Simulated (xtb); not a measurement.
## Run report: Al2H2Cl2F2, geometry relaxation (part 1 of 3)

Al2H2Cl2F2, SMILES [F][AlH-]1[Cl+][AlH-]([F])[Cl+]1, computed with GFN2-xTB (xtb 6.7.1 later snapshot).

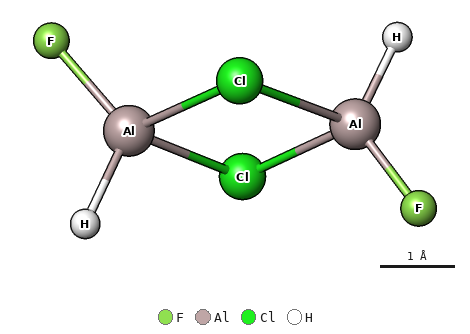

The input geometry (ball-and-stick view, seen at a tilt). Sticks mark near contacts.

## Input file (start.xyz)
```
8

F      1.63795000    -1.85884000     1.15402000
Al     1.46729000    -0.53518000     0.28419000
Cl     0.18945000    -0.74503000    -1.35107000
Al    -1.36017000     0.46714000    -0.42274000
F     -1.72599000     1.94628000    -1.16221000
Cl    -0.19276000     0.67587000     1.46372000
H      2.54196000     0.33659000    -0.00474000
H     -2.53634000    -0.46098000     0.04264000
```

Hardware: 1 thread of Arm Neoverse V2, 24 GiB of memory available, shared host.

Command:
```bash
xtb start.xyz --chrg 0 --ohess normal --gfn 2 > start.out 2> xtb.err
```

## What the program printed
```
* xtb version 6.7.1
   ID    Z sym.   atoms
    1    9 F      1, 5
    2   13 Al     2, 4
    3   17 Cl     3, 6
    4    1 H      7, 8

           -------------------------------------------------
          |                Calculation Setup                |
           -------------------------------------------------

          program call               : xtb start.xyz --chrg 0 --ohess normal --gfn 2
          coordinate file            : start.xyz
          omp threads                :                     1

molecular fragmentation (1/2 indicates fragments):
11111122
# atoms in fragment 1/2:     6     2
 fragment masses (1/2) :      162.87        2.02
CMA distance (Bohr)    :   0.094
constraining FC (au)   :  0.0500

           -------------------------------------------------
          |                 G F N 2 - x T B                 |
           -------------------------------------------------

      * Hamiltonian:
        H0-scaling (s, p, d)           1.850000    2.230000    2.230000
        zeta-weighting                 0.500000
      * Dispersion:
        s8                             2.700000
        a1                             0.520000
        a2                             5.000000
        s9                             5.000000
      * Repulsion:
        kExp                           1.500000    1.000000
        rExp                           1.000000
      * Coulomb:
        alpha                          2.000000
        third order                    shell-resolved
        anisotropic                    true
        a3                             3.000000
        a5                             4.000000
        cn-shift                       1.200000
        cn-exp                         4.000000
        max-rad                        5.000000

          ...................................................
          :                      SETUP                      :
          :.................................................:
          :  # basis functions                  50          :
          :  # atomic orbitals                  46          :
          :  # shells                           18          :
          :  # electrons                        36          :
          :  max. iterations                   250          :
          :  Hamiltonian                  GFN2-xTB          :
          :  restarted?                      false          :
          :  GBSA solvation                  false          :
          :  PC potential                    false          :
          :  electronic temp.          300.0000000     K    :
          :  accuracy                    1.0000000          :
          :  -> integral cutoff          0.2500000E+02      :
          :  -> integral neglect         0.1000000E-07      :
          :  -> SCF convergence          0.1000000E-05 Eh   :
          :  -> wf. convergence          0.1000000E-03 e    :
          :  Broyden damping             0.4000000          :
          :  net charge                          0          :
          :  unpaired electrons                  0          :
          ...................................................

 iter      E             dE          RMSdq      gap      omega  full diag
   1    -22.0427543 -0.220428E+02  0.158E+01    6.98       0.0  T
   2    -22.1347724 -0.920181E-01  0.937E+00    6.70       1.0  T
   3    -22.1470980 -0.123256E-01  0.449E+00    6.59       1.0  T
   4    -22.1613936 -0.142956E-01  0.217E+00    6.79       1.0  T
   5    -22.1639779 -0.258426E-02  0.593E-01    6.91       1.0  T
   6    -22.1644270 -0.449137E-03  0.245E-01    6.83       1.0  T
   7    -22.1645490 -0.121918E-03  0.150E-01    6.86       1.0  T
   8    -22.1645743 -0.253145E-04  0.611E-02    6.85       1.0  T
   9    -22.1645748 -0.519101E-06  0.350E-02    6.85       1.0  T
  10    -22.1645776 -0.276554E-05  0.202E-02    6.85       1.7  T
  11    -22.1645784 -0.819652E-06  0.135E-02    6.86       2.6  T
  12    -22.1645789 -0.482457E-06  0.706E-03    6.86       5.0  T
  13    -22.1645790 -0.110489E-06  0.369E-03    6.86       9.6  T
  14    -22.1645790 -0.260427E-07  0.125E-03    6.86      28.3  T
  15    -22.1645790 -0.236115E-08  0.625E-04    6.86      56.5  T
  16    -22.1645790 -0.506049E-10  0.675E-04    6.86      52.4  T

   *** convergence criteria satisfied after 16 iterations ***

         #    Occupation            Energy/Eh            Energy/eV
      -------------------------------------------------------------
         1        2.0000           -1.1057371             -30.0886
       ...           ...                  ...                  ...
        12        2.0000           -0.5085238             -13.8376
        13        2.0000           -0.5057309             -13.7616
        14        2.0000           -0.4921429             -13.3919
        15        2.0000           -0.4799218             -13.0593
        16        2.0000           -0.4763841             -12.9631
        17        2.0000           -0.4594700             -12.5028
        18        2.0000           -0.4409644             -11.9993 (HOMO)
        19                         -0.1889560              -5.1418 (LUMO)
        20                         -0.1822899              -4.9604
        21                         -0.1561057              -4.2479
        22                         -0.1472272              -4.0063
        23                         -0.1247252              -3.3939
       ...                                ...                  ...
        46                          1.4146862              38.4956
      -------------------------------------------------------------
                  HL-Gap            0.2520084 Eh            6.8575 eV
             Fermi-level           -0.3149602 Eh           -8.5705 eV

 SCC (total)                   0 d,  0 h,  0 min,  0.009 sec
 SCC setup                      ...        0 min,  0.000 sec (  0.678%)
 Dispersion                     ...        0 min,  0.000 sec (  0.330%)
 classical contributions        ...        0 min,  0.000 sec (  0.058%)
 integral evaluation            ...        0 min,  0.001 sec ( 12.803%)
 iterations                     ...        0 min,  0.006 sec ( 63.879%)
 molecular gradient             ...        0 min,  0.002 sec ( 21.384%)
 printout                       ...        0 min,  0.000 sec (  0.755%)

         :::::::::::::::::::::::::::::::::::::::::::::::::::::
         ::                     SUMMARY                     ::
         :::::::::::::::::::::::::::::::::::::::::::::::::::::
         :: total energy             -22.096063893959 Eh    ::
         :: gradient norm              0.071136096525 Eh/a0 ::
         :: HOMO-LUMO gap              6.857497936948 eV    ::
         ::.................................................::
         :: SCC energy               -22.164574301739 Eh    ::
         :: -> isotropic ES            0.095067078843 Eh    ::
         :: -> anisotropic ES          0.004268239885 Eh    ::
         :: -> anisotropic XC         -0.000848991847 Eh    ::
         :: -> dispersion             -0.006842183044 Eh    ::
         :: repulsion energy           0.068510407780 Eh    ::
         :: add. restraining           0.000000000000 Eh    ::
         :: total charge               0.000000000000 e     ::
         :::::::::::::::::::::::::::::::::::::::::::::::::::::

      -----------------------------------------------------------
     |                   =====================                   |
     |                        A N C O P T                        |
     |                   =====================                   |
     |               Approximate Normal Coordinate               |
     |                Rational Function Optimizer                |
      -----------------------------------------------------------

          ...................................................
          :                      SETUP                      :
          :.................................................:
          :   optimization level            normal          :
          :   max. optcycles                   200          :
          :   ANC micro-cycles                  20          :
          :   degrees of freedom                18          :
          :.................................................:
          :   RF solver                   davidson          :
          :   write xtbopt.log                true          :
          :   linear?                        false          :
          :   energy convergence         0.5000000E-05 Eh   :
          :   grad. convergence          0.1000000E-02 Eh/α :
          :   maximum RF displ.          1.0000000          :
          :   Hlow (freq-cutoff)         0.1000000E-01      :
          :   Hmax (freq-cutoff)         5.0000000          :
          :   S6 in model hess.         20.0000000          :
          ...................................................

generating ANC from exact Hessian ...
Using Lindh-Hessian (1995)
 Shifting diagonal of input Hessian by    1.4435641212657502E-002
 Lowest  eigenvalues of input Hessian
    0.010000    0.014204    0.000000    0.000000    0.000000    0.000000
    0.000000    0.000000    0.016544    0.019222    0.021967    0.023150
    0.027389    0.037747    0.041133    0.073738    0.114792    0.136115
 Highest eigenvalues
    0.186105    0.252867    0.338541    0.617230    1.216454    1.715531

........................................................................
.............................. CYCLE    1 ..............................
........................................................................

 iter      E             dE          RMSdq      gap      omega  full diag
   1    -22.1645790 -0.221646E+02  0.947E-05    6.86       0.0  T
   2    -22.1645790 -0.365574E-11  0.673E-05    6.86     525.4  T
   3    -22.1645790 -0.417799E-11  0.425E-05    6.86     831.1  T
     SCC iter.                  ...        0 min,  0.001 sec
     gradient                   ...        0 min,  0.002 sec
 * total energy  :   -22.0960639 Eh     change       -0.9302994E-09 Eh
   gradient norm :     0.0711360 Eh/α   predicted     0.0000000E+00 (-100.00%)
   displ. norm   :     0.3428068 α      lambda       -0.1615100E-01
   maximum displ.:     0.1713958 α      in ANC's #4, #14, #3, ...

........................................................................
.............................. CYCLE    2 ..............................
........................................................................

 iter      E             dE          RMSdq      gap      omega  full diag
   1    -22.1662355 -0.221662E+02  0.200E+00    7.17       0.0  T
   2    -22.1669195 -0.684040E-03  0.118E+00    7.26       1.0  T
   3    -22.1670395 -0.119974E-03  0.371E-01    7.28       1.0  T
   4    -22.1670546 -0.150730E-04  0.189E-01    7.28       1.0  T
   5    -22.1670645 -0.999351E-05  0.921E-02    7.28       1.0  T
   6    -22.1670707 -0.614503E-05  0.399E-02    7.28       1.0  T
   7    -22.1670729 -0.222955E-05  0.309E-02    7.28       1.1  T
   8    -22.1670758 -0.286387E-05  0.154E-02    7.28       2.3  T
   9    -22.1670764 -0.659508E-06  0.733E-03    7.28       4.8  T
  10    -22.1670765 -0.571956E-07  0.266E-03    7.28      13.3  T
  11    -22.1670765 -0.877828E-08  0.150E-03    7.28      23.5  T
  12    -22.1670765 -0.244626E-08  0.967E-04    7.28      36.6  T
  13    -22.1670765 -0.169175E-08  0.351E-04    7.28     100.8  T
     SCC iter.                  ...        0 min,  0.004 sec
     gradient                   ...        0 min,  0.002 sec
 * total energy  :   -22.1059575 Eh     change       -0.9893626E-02 Eh
   gradient norm :     0.0325719 Eh/α   predicted    -0.9024505E-02 (  -8.78%)
   displ. norm   :     0.2286889 α      lambda       -0.3706417E-02
   maximum displ.:     0.1196065 α      in ANC's #7, #3, #14, ...

........................................................................
.............................. CYCLE    3 ..............................
........................................................................

 iter      E             dE          RMSdq      gap      omega  full diag
   1    -22.1673190 -0.221673E+02  0.138E+00    7.37       0.0  T
   2    -22.1676505 -0.331528E-03  0.121E+00    7.38       1.0  T
   3    -22.1676682 -0.176980E-04  0.730E-01    7.39       1.0  T
   4    -22.1676677  0.555929E-06  0.118E-01    7.38       1.0  T
   5    -22.1676791 -0.114212E-04  0.383E-02    7.38       1.0  T
   6    -22.1676797 -0.646897E-06  0.177E-02    7.38       2.0  T
   7    -22.1676800 -0.253470E-06  0.130E-02    7.38       2.7  T
   8    -22.1676802 -0.271482E-06  0.692E-03    7.38       5.1  T
   9    -22.1676803 -0.918205E-07  0.388E-03    7.39       9.1  T
  10    -22.1676804 -0.365562E-07  0.112E-03    7.39      31.6  T
  11    -22.1676804 -0.125294E-08  0.595E-04    7.39      59.4  T
  12    -22.1676804 -0.519616E-09  0.440E-04    7.39      80.4  T
     SCC iter.                  ...        0 min,  0.004 sec
     gradient                   ...        0 min,  0.002 sec
 * total energy  :   -22.1077289 Eh     change       -0.1771417E-02 Eh
   gradient norm :     0.0126899 Eh/α   predicted    -0.1950130E-02 (  10.09%)
   displ. norm   :     0.0883049 α      lambda       -0.4322995E-03
   maximum displ.:     0.0681404 α      in ANC's #4, #1, #5, ...

........................................................................
.............................. CYCLE    4 ..............................
........................................................................
```

Time and hardware: the xtb run behind this (8 atoms in its input) took 0.35 s (wall time) on one thread of Arm Neoverse V2. The machine was shared with other jobs, which can slow a run.
